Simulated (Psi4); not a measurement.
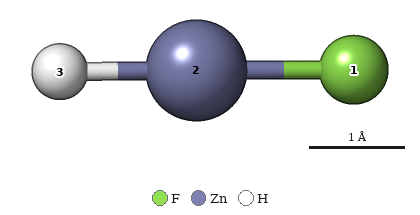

The structure as given in the input (ball-and-stick view, seen on its broad side; atoms are numbered from 1 in the order of the input). Sticks mark near contacts.

**Single-point calculation of ZnHF**

ZnHF, SMILES [F][ZnH], computed with BP86/cc-pVTZ, RKS (Psi4 1.11).

The geometry comes from this level: GFN2-xTB.

### Input (calc.py)
```python
import psi4

psi4.set_memory('1600 MB')
psi4.set_num_threads(1)
psi4.set_output_file('psi4.out', False)

geom = psi4.geometry("""
0 1
F     -1.269770     0.743230    -0.610620
Zn     0.059230    -0.032330     0.028750
H      1.210540    -0.710900     0.581870
symmetry c1
""")

psi4.set_options({
    'reference': 'rks',
    'puream': True,
    'scf_type': 'df',
    'dft_radial_points': 99,
    'dft_spherical_points': 590,
    'df_basis_scf': 'def2-universal-jkfit',
})

energy_value, wavefunction = psi4.energy("bp86/cc-pVTZ", molecule=geom, return_wfn=True)
print(f'total energy {energy_value:.8f} hartree = {energy_value * 27.211386:.5f} eV')
```

Run on 1 thread of Intel Xeon (Granite Rapids), 16 GiB of memory available, shared host.

Command:
```bash
python calc.py
```

### The program's output
```
Psi4 1.11 release

   => Loading Basis Set <=

    Name: CC-PVTZ
    Role: ORBITAL
    Keyword: BASIS

         ---------------------------------------------------------
                                   SCF
                              RKS Reference
                        1 Threads,   1525 MiB Core
         ---------------------------------------------------------

  ==> Geometry <==

    Molecular point group: c1
    Full point group: Cs

    Geometry (in Angstrom), charge = 0, multiplicity = 1:

       Center              X                  Y                   Z               Mass
    ------------   -----------------  -----------------  -----------------  -----------------
         F           -1.154719187220     0.611200926257    -0.000000000000    18.998403162730
         ZN           0.318037054063    -0.168233076249     0.000000000000    63.929142010000
         H            1.593515355867    -0.850192603661     0.000000000000     1.007825032230

  Running in c1 symmetry.

  Rotational constants: A = 487924.38591  B =      0.38319  C =      0.38319 [cm^-1]
  Rotational constants: A = 14627605097.05471  B =  11487.86446  C =  11487.85544 [MHz]
  Nuclear repulsion =   98.252244035252431

  Charge       = 0
  Multiplicity = 1
  Electrons    = 40
  Nalpha       = 20
  Nbeta        = 20

  ==> Algorithm <==

  SCF Algorithm Type is DF.
  DIIS enabled.
  MOM disabled.
  Fractional occupation disabled.
  Guess Type is SAD.
  Energy threshold   = 1.00e-06
  Density threshold  = 1.00e-06
  Integral threshold = 1.00e-12

  ==> Primary Basis <==

  Basis Set: CC-PVTZ
    Blend: CC-PVTZ
    Number of shells: 36
    Number of basis functions: 112
    Number of Cartesian functions: 134
    Spherical Harmonics?: true
    Max angular momentum: 4

  ==> DFT Potential <==

   => LibXC <=

    Version 7.1.2

   => Composite Functional: BP86 <=

    BP86 GGA Exchange-Correlation Functional

    Deriv               =              1
    GGA                 =           TRUE
    Meta                =          FALSE

    Exchange Hybrid     =          FALSE
    MP2 Hybrid          =          FALSE

   => Exchange Functionals <=

    1.0000     XC_GGA_X_B88

   => Correlation Functionals <=

    1.0000     XC_GGA_C_P86

   => LibXC Density Thresholds  <==

    XC_GGA_C_P86:  1.00E-15
    XC_GGA_X_B88:  1.00E-15

   => Molecular Quadrature <=

    Radial Scheme          =       TREUTLER
    Pruning Scheme         =           NONE
    Nuclear Scheme         =       TREUTLER

    Blocking Scheme        =         OCTREE
    BS radius alpha        =              1
    Pruning alpha          =              1
    Radial Points          =             99
    Spherical Points       =            590
    Total Points           =         168610
    Total Blocks           =           1288
    Max Points             =            256
    Max Functions          =            112
    Weights Tolerance      =       1.00E-15

   => Loading Basis Set <=

    Name: DEF2-UNIVERSAL-JKFIT
    Role: JKFIT
    Keyword: DF_BASIS_SCF

  ==> Integral Setup <==

  DFHelper Memory: AOs need 0.038 GiB; user supplied 0.692 GiB.
  SCF_SUBTYPE=INCORE selected. In-core MEM_DF algorithm will be used.
  Using in-core AOs.

  ==> MemDFJK: Density-Fitted J/K Matrices <==

    J tasked:                   Yes
    K tasked:                    No
    wK tasked:                   No
    Memory [MiB]:               709
    Algorithm:                 Core
    Schwarz Cutoff:           1E-12
    Mask sparsity (%):       0.3508
    Fitting Condition:        1E-10

   => Auxiliary Basis Set <=

  Basis Set: DEF2-UNIVERSAL-JKFIT
    Blend: DEF2-UNIVERSAL-JKFIT
    Number of shells: 89
    Number of basis functions: 359
    Number of Cartesian functions: 490
    Spherical Harmonics?: true
    Max angular momentum: 6

  Cached 100.0% of DFT collocation blocks in 0.425 [GiB].

  Minimum eigenvalue in the overlap matrix is 4.0868499326E-04.
  Reciprocal condition number of the overlap matrix is 9.5916193516E-05.
    Using symmetric orthogonalization.

  ==> Pre-Iterations <==

  SCF Guess: Superposition of Atomic Densities via on-the-fly atomic UHF (no occupation information).

   -------------------------
    Irrep   Nso     Nmo
   -------------------------
     A        112     112
   -------------------------
    Total     112     112
   -------------------------

  ==> Iterations <==

                           Total Energy        Delta E     RMS |[F,P]|

   @DF-RKS iter SAD: -1877.50154896057506   -1.87750e+03   0.00000e+00
   @DF-RKS iter   1: -1877.32861448000085    1.72934e-01   4.13490e-02 ADIIS/DIIS
   @DF-RKS iter   2: -1832.44160380332255    4.48870e+01   8.95642e-02 ADIIS/DIIS
   @DF-RKS iter   3: -1878.72892758154376   -4.62873e+01   3.24409e-02 ADIIS/DIIS
   @DF-RKS iter   4: -1880.17225680120146   -1.44333e+00   3.11889e-03 ADIIS/DIIS
   @DF-RKS iter   5: -1880.10142577128613    7.08310e-02   5.01570e-03 ADIIS/DIIS
   @DF-RKS iter   6: -1880.20226762573839   -1.00842e-01   3.08289e-04 ADIIS/DIIS
   @DF-RKS iter   7: -1880.20252675242614   -2.59127e-04   1.02238e-04 ADIIS/DIIS
   @DF-RKS iter   8: -1880.20256241094330   -3.56585e-05   1.61595e-05 DIIS
   @DF-RKS iter   9: -1880.20256357554968   -1.16461e-06   3.73869e-06 DIIS
   @DF-RKS iter  10: -1880.20256363507178   -5.95221e-08   4.69433e-07 DIIS
  Energy and wave function converged.

  ==> Post-Iterations <==

   Electrons on quadrature grid:
      Ntotal   =   40.0000002529 ; deviation = 2.529e-07

    Orbital Energies [Eh]
    ---------------------

    Doubly Occupied:

       1A   -345.819766     2A    -41.685590     3A    -36.750256
       4A    -36.750256     5A    -36.748280     6A    -24.226809
       7A     -4.651449     8A     -3.084992     9A     -3.084992
      10A     -3.082021    11A     -1.025034    12A     -0.485338
      13A     -0.454223    14A     -0.454222    15A     -0.445846
      16A     -0.445846    17A     -0.342260    18A     -0.313325
      19A     -0.311752    20A     -0.311741

    Virtual:

      21A     -0.036349    22A     -0.036162    23A     -0.035551
      24A      0.045895    25A      0.100746    26A      0.145593
      27A      0.145594    28A      0.240026    29A      0.406589
      30A      0.463568    31A      0.463574    32A      0.477013
      33A      0.477013    34A      0.488699    35A      0.732634
      36A      0.758818    37A      0.758819    38A      0.807287
      39A      0.840560    40A      0.840560    41A      0.910765
      42A      0.910768    43A      1.007240    44A      1.387665
      45A      1.687773    46A      1.913532    47A      1.913532
      48A      2.053031    49A      2.053041    50A      2.277549
      51A      2.457902    52A      2.457903    53A      2.468076
      54A      2.468076    55A      2.600387    56A      2.724485
      57A      3.091020    58A      3.091020    59A      3.174702
      60A      3.174715    61A      3.569883    62A      3.641687
      63A      3.641691    64A      3.854596    65A      3.854596
      66A      3.883770    67A      3.883770    68A      4.004693
      69A      4.111231    70A      4.111232    71A      4.270116
      72A      4.284855    73A      4.284862    74A      4.495151
      75A      4.495175    76A      4.511436    77A      5.085040
      78A      5.393046    79A      6.756817    80A      6.756817
      81A      6.773083    82A      6.773083    83A      6.779853
      84A      6.779853    85A      6.891365    86A      8.135312
      87A      8.135328    88A      8.268649    89A      8.268658
      90A      8.543652    91A      9.766873    92A      9.766873
      93A      9.936366    94A      9.936377    95A     10.775845
      96A     10.935053    97A     15.065834    98A     15.065834
      99A     15.073179   100A     15.073179   101A     15.162517
     102A     15.162533   103A     15.504000   104A     15.803357
     105A     15.803357   106A     15.806219   107A     15.806219
     108A     15.807395   109A     15.807395   110A     15.817532
     111A     15.817534   112A     15.877865

    Final Occupation by Irrep:
              A
    DOCC [    20 ]
    NA   [    20 ]
    NB   [    20 ]

  @DF-RKS Final Energy: -1880.20256363507178

   => Energetics <=

    Nuclear Repulsion Energy =             98.2522440352524313
    One-Electron Energy =               -2818.1066551259496009
    Two-Electron Energy =                 921.8948647929687468
    DFT Exchange-Correlation Energy =     -82.2430173373432183
    Empirical Dispersion Energy =           0.0000000000000000
    VV10 Nonlocal Energy =                  0.0000000000000000
    Total Energy =                      -1880.2025636350717832

Computation Completed

Properties will be evaluated at   0.000000,   0.000000,   0.000000 [a0]

Properties computed using the SCF density matrix

 Multipole Moments:

 ------------------------------------------------------------------------------------
     Multipole            Electronic (a.u.)      Nuclear  (a.u.)        Total (a.u.)
 ------------------------------------------------------------------------------------

 L = 1.  Multiply by 2.5417464519 to convert [e a0] to [Debye]
 Dipole X            :         -0.8616880            1.4024684            0.5407803
 Dipole Y            :          0.4658728           -0.7490431           -0.2831704
 Dipole Z            :          0.0000000            0.0000000            0.0000000
 Magnitude           :                                                    0.6104333

 ------------------------------------------------------------------------------------

	total time  =         11 seconds =       0.18 minutes
```

### Standard output
```
total energy -1880.20256364 hartree = -51162.91772 eV
```

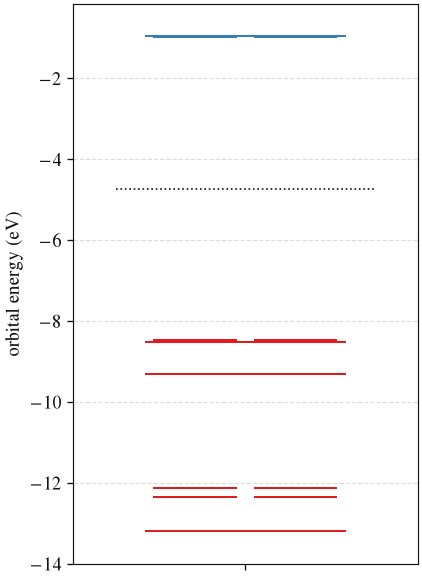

Orbital energies near the frontier; the dotted line parts filled from empty levels, and levels within 0.02 eV of each other stand side by side. Highest filled −8.48 eV, lowest empty −0.99 eV, 7.49 eV apart.

### Summary

```tsv
quantity	value
outcome	converged
total energy	−1880.202564 hartree
basis functions	112
HOMO	−8.48 eV
LUMO	−0.99 eV
dipole moment	1.55 D
wall time	11 s
peak memory	1.2 GiB
```
